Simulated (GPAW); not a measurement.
# Surface energy and work function of K(100) from slabs of 4 to 14 layers (RPBE)

How do energy and work function of K(100) films settle with thickness, and what surface energy follows?

Set-up. GPAW 26.7.0, plane waves at 450 eV with PAW setups; symmetric 1×1 slabs cut at the tabulated lattice constant (two decimals; low-temperature values for the alkali metals), atoms at bulk places, 7.5 Å of vacuum on each side, one in-plane mesh for all thicknesses, Fermi-Dirac smearing of 0.1 eV. Energies are extrapolated to zero smearing and count from the program's reference atoms. Functional RPBE. The cell's area is 27.353 Å².

The runs, one held back:

| layers | energy (eV) | work function (eV) |
| --- | --- | --- |
| 4 | −4.0359 | 2.22 |
| 5 | −5.1276 | 2.16 |
| 6 | −6.2227 | 2.19 |
| 7 | −7.3043 | 2.19 |
| 8 | −8.3975 | 2.18 |
| 9 | −9.4882 | 2.19 |
| 10 | −10.5748 | 2.18 |
| 11 | −11.6669 | 2.18 |
| 12 | −12.7545 | 2.19 |
| 14 | ? | ? |

Q: What surface energy do these runs give, and what energy and work function should the 14-layer slab have?

A: A slab of n layers has E(n) = nε + 2Aγ once its middle is bulk-like. A line through n = 6 to 12 has the slope ε = −1.0892 eV a layer and the intercept 2Aγ = 0.3159 eV (r.m.s. residual 2.2 meV). So γ = 0.3159 / (2 × 27.353 Å²) = 0.0058 eV/Å² = 0.09 J/m², with a standard error of under 0.01 J/m² from the scatter about the line. For 14 layers: 0.3159 + 14 × (−1.0892) = −14.933 eV; the run gives −14.935 eV, 1.8 meV under the line. The work function has no such law: from 6 to 12 layers it moves between 2.18 and 2.19 eV (mean 2.19), and the 14-layer slab gives 2.19 eV. The thinnest slab, 4 layers, lies +0.03 eV from that mean.

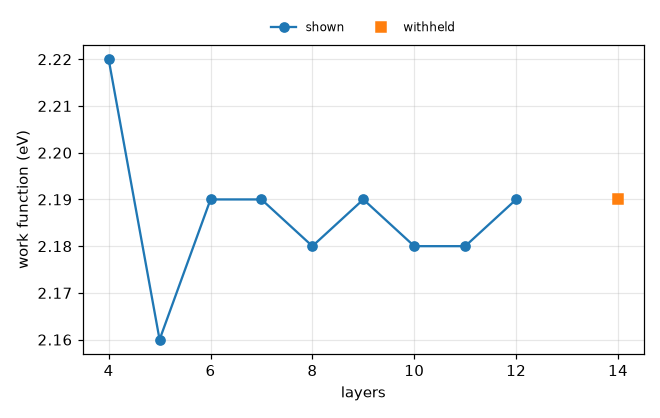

Work function against thickness.

**Limits.** The surfaces are unrelaxed, so γ is an upper bound for this functional and lattice constant. The tabulated lattice constant isn't the functional's own, which strains the slab a little.

Wall times in the study that this comes from, which may hold more runs than are used here (GPAW, whole script, RPBE, K, k-mesh 10×10, cutoff 450 eV), all on 1 thread of Arm Neoverse V2, shared host:

| atoms | wall time |
| --- | --- |
| 4 | 2.7 min |
| 5 | 3.6 min |
| 6 | 9.5 min |
| 7 | 6.4 min |
| 8 | 16 min |
| 9 | 15 min |
| 10 | 40 min |
| 11 | 26 min |
| 12 | 71 min |
| 14 | 1.7 h |
